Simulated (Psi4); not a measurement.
# C2H2N2S (SMILES c1nncs1) at SVWN5/def2-SVP

What is the vertical ionisation energy of C2H2N2S at SVWN5/def2-SVP? 

The results are computed with Psi4 1.11.

1 further run of the same task is left out (set aside as unsound or not needed).

## Step 1: Starting point

The species is C2H2N2S (7 atoms), meant as a singlet with charge 0. SMILES: `c1nncs1`. The shape is that of a PBE0-D4/def2-TZVP optimisation.

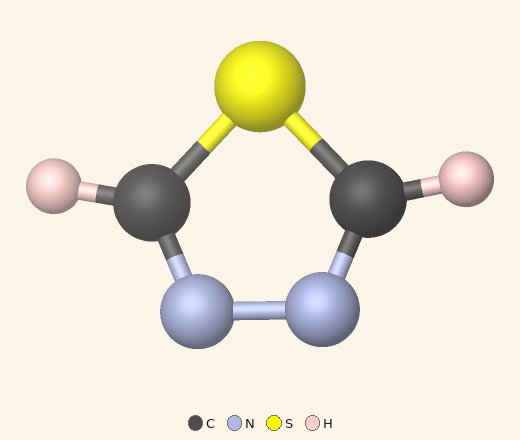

Viewed from a chosen angle; carbon dark grey, nitrogen light blue, sulfur yellow, hydrogen pink.

## Step 2: Energy and forces at SVWN5/def2-SVP

The input, input.in:

```
memory 2.2 GB

molecule {
  0 1
  C     -0.441870     0.687030     0.847880
  N     -1.253510    -0.118070     0.239750
  N     -0.637390    -0.855000    -0.710930
  C      0.627200    -0.591640    -0.801710
  S      1.175790     0.605040     0.293010
  H     -0.754010     1.354990     1.638180
  H      1.283780    -1.082350    -1.506180
  units angstrom
  symmetry c1
  no_reorient
  no_com
}

set basis def2-SVP
set reference rks
set puream true
set e_convergence 1e-09
set d_convergence 1e-08
set scf_type pk
set dft_radial_points 99
set dft_spherical_points 590

e, wfn = gradient("scf", dft_functional={"name": "SVWN5", "x_functionals": {"LDA_X": {}}, "c_functionals": {"LDA_C_VWN": {}}}, return_wfn=True)
oeprop(wfn, "MULLIKEN_CHARGES", "LOWDIN_CHARGES", "WIBERG_LOWDIN_INDICES", title="SCF")
print_variables()
```

Started as:

```bash
$ psi4 -n 1 input.in input.out
```

input.out:

```text
[...]
  Running in c1 symmetry.
[...]
  Nuclear repulsion =  208.478373458827093
[...]
  Multiplicity = 1
[...]
  Nalpha       = 22
  Nbeta        = 22
[...]
    Number of basis functions: 84
[...]
   @RKS iter   1:  -581.46379891824779    4.85002e-01   1.01240e-02 ADIIS/DIIS
[...]
   @RKS iter  14:  -581.88043618266249   -2.16005e-12   7.62973e-10 DIIS
[...]
    Orbital Energies [Eh]
    ---------------------
    Doubly Occupied:
       1A    -87.746986     2A    -13.899663     3A    -13.899252
       4A     -9.856973     5A     -9.856916     6A     -7.700028
       7A     -5.760283     8A     -5.756500     9A     -5.754287
      10A     -0.960377    11A     -0.760247    12A     -0.751336
      13A     -0.580315    14A     -0.543782    15A     -0.476377
      16A     -0.418166    17A     -0.397871    18A     -0.395618
      19A     -0.287953    20A     -0.276303    21A     -0.276124
      22A     -0.222319
[...]
  @RKS Final Energy:  -581.88043618266249
   => Energetics <=
    Nuclear Repulsion Energy =            208.4783734588270931
    One-Electron Energy =               -1214.8292417022673817
    Two-Electron Energy =                 472.5542000060602277
    DFT Exchange-Correlation Energy =     -48.0837679452823963
    Empirical Dispersion Energy =           0.0000000000000000
    VV10 Nonlocal Energy =                  0.0000000000000000
    Total Energy =                       -581.8804361826624927
[...]
 Multipole Moments:
 ------------------------------------------------------------------------------------
     Multipole            Electronic (a.u.)      Nuclear  (a.u.)        Total (a.u.)
 ------------------------------------------------------------------------------------
 L = 1.  Multiply by 2.5417464519 to convert [e a0] to [Debye]
 Dipole X            :        -12.5569340           13.6402132            1.0832792
 Dipole Y            :         -6.4612302            7.0186885            0.5574583
 Dipole Z            :         -3.1295209            3.3994661            0.2699453
 Magnitude           :                                                    1.2478478
[...]
  -Total Gradient:
     Atom            X                  Y                   Z
    ------   -----------------  -----------------  -----------------
       1       -0.000718759708     0.004731051512     0.005159296813
       2        0.001215863563     0.010065693540     0.010193766750
       3        0.012246730043    -0.003140032851    -0.006834194390
       4        0.005249582327    -0.002394188413    -0.004038295223
       5       -0.011660190005    -0.006004607558    -0.002903432114
       6        0.003681465022    -0.009812545940    -0.011347569521
       7       -0.010006912227     0.006558625741     0.009772372598
[...]
  Mulliken Charges: (a.u.)
   Center  Symbol    Alpha    Beta     Spin     Total
       1     C     3.03947  3.03947  0.00000 -0.07894
       2     N     3.53593  3.53593  0.00000 -0.07187
       3     N     3.53594  3.53594  0.00000 -0.07187
       4     C     3.03947  3.03947  0.00000 -0.07893
       5     S     7.94664  7.94664  0.00000  0.10673
       6     H     0.45128  0.45128  0.00000  0.09744
       7     H     0.45128  0.45128  0.00000  0.09744
   Total alpha = 22.00000, Total beta = 22.00000, Total charge = -0.00000
  Lowdin Charges: (a.u.)
[...]
```

Wall time 13 s (1 thread of Intel Xeon Platinum 8375C at 2.90GHz (Ice Lake), shared host); peak memory 0.52 GiB.

## Step 3: The doublet cation at the same level

The input, calc.py:

```python
import psi4

psi4.set_memory(2200000000)
psi4.set_num_threads(1)
psi4.core.set_output_file('c2h2n2s.out', False)

geom = psi4.geometry("""
1 2
C     -0.83501328     1.29829854     1.60226099
N     -2.36879059    -0.22311996     0.45306184
N     -1.20449253    -1.61571584    -1.34346299
C      1.18523623    -1.11803756    -1.51501233
S      2.22192108     1.14335989     0.55370865
H     -1.42487240     2.56056000     3.09571154
H      2.42599260    -2.04534507    -2.84626769
units au
symmetry c1
no_reorient
no_com
""")

psi4.set_options({
    'basis': 'def2-SVP',
    'reference': 'uks',
    'puream': True,
    'e_convergence': 1e-09,
    'd_convergence': 1e-08,
    'scf_type': 'pk',
    'dft_radial_points': 99,
    'dft_spherical_points': 590,
    'maxiter': 100,
})

result, w = psi4.gradient("scf", dft_functional={"name": "SVWN5", "x_functionals": {"LDA_X": {}}, "c_functionals": {"LDA_C_VWN": {}}}, molecule=geom, return_wfn=True)
print('gradient / Eh bohr^-1')
print(result.np.round(6))
print(f'energy = {w.energy():.10f} Eh')
```

Started as:

```bash
$ python calc.py
```

c2h2n2s.out, shortened:

```text
[...]
  Running in c1 symmetry.
[...]
  Nuclear repulsion =  208.478373714105828
[...]
  Multiplicity = 2
[...]
  Nalpha       = 22
  Nbeta        = 21
[...]
    Number of basis functions: 84
[...]
   @UKS iter   1:  -581.09490597114916    8.53895e-01   9.20739e-03 DIIS/ADIIS
[...]
   @UKS iter  17:  -581.51952698858349   -4.54747e-13   1.47107e-09 DIIS
[...]
   @S^2 Observed:                7.537677668E-01
[...]
  @UKS Final Energy:  -581.51952698858349
   => Energetics <=
    Nuclear Repulsion Energy =            208.4783737141058282
    One-Electron Energy =               -1203.1807800048579793
    Two-Electron Energy =                 460.8817432756774224
    DFT Exchange-Correlation Energy =     -47.6988639735087858
    Empirical Dispersion Energy =           0.0000000000000000
    VV10 Nonlocal Energy =                  0.0000000000000000
    Total Energy =                       -581.5195269885834932
[...]
 Multipole Moments:
 ------------------------------------------------------------------------------------
     Multipole            Electronic (a.u.)      Nuclear  (a.u.)        Total (a.u.)
 ------------------------------------------------------------------------------------
 L = 1.  Multiply by 2.5417464519 to convert [e a0] to [Debye]
 Dipole X            :        -12.9431698           13.6402133            0.6970435
 Dipole Y            :         -6.6599894            7.0186884            0.3586990
 Dipole Z            :         -3.2257613            3.3994662            0.1737049
 Magnitude           :                                                    0.8029372
[...]
  -Total Gradient:
     Atom            X                  Y                   Z
    ------   -----------------  -----------------  -----------------
       1        0.008148781212    -0.002275149106    -0.004751837526
       2       -0.050242023376     0.054520364490     0.071686987290
       3        0.043720654814    -0.057877120418    -0.073307446279
       4        0.000592000016     0.006777287901     0.006922577825
       5        0.004372071591     0.002246074943     0.001090646652
       6        0.005049446853    -0.011669937954    -0.013689575226
       7       -0.011633184634     0.008282459420     0.012050584064
[...]
```

On the terminal:

```text
gradient / Eh bohr^-1
[[ 0.008149 -0.002275 -0.004752]
 [-0.050242  0.05452   0.071687]
 [ 0.043721 -0.057877 -0.073307]
 [ 0.000592  0.006777  0.006923]
 [ 0.004372  0.002246  0.001091]
 [ 0.005049 -0.01167  -0.01369 ]
 [-0.011633  0.008282  0.012051]]
energy = -581.5195269886 Eh
```

Run time: 21 s. Hardware: 1 thread of Intel Xeon Platinum 8375C at 2.90GHz (Ice Lake), shared host; peak memory 0.52 GiB.

## Step 4: Outcome

Level: SVWN5/def2-SVP.

```
                                          quantity          value
                     singlet C2H2N2S: total energy  -581.88044 Eh
                    singlet C2H2N2S: dipole moment         3.17 D
                      singlet C2H2N2S: HOMO energy       -6.05 eV
                      singlet C2H2N2S: LUMO energy       -2.28 eV
                    singlet C2H2N2S: HOMO–LUMO gap        3.77 eV
         singlet C2H2N2S: largest force on an atom     0.794 eV/Å
                      doublet cation: total energy  -581.51953 Eh
doublet cation: HOMO energy (highest over α and β)      -14.45 eV
 doublet cation: LUMO energy (lowest over α and β)      -13.60 eV
                              doublet cation: ⟨S²⟩          0.754
          doublet cation: largest force on an atom     5.303 eV/Å
vertical ionisation energy (to the doublet cation)       9.821 eV
```

**Reading.** The vertical ionisation energy comes to 9.82 eV (226 kcal/mol). The largest force (singlet C2H2N2S) is 0.79 eV/Å: the shape isn't a stationary point for this species at this level. −ε(HOMO) before ionisation, 6.05 eV, is 3.77 eV below this ionisation energy. Mulliken charges (singlet C2H2N2S) run from -0.08 on C1 to +0.11 on S5.
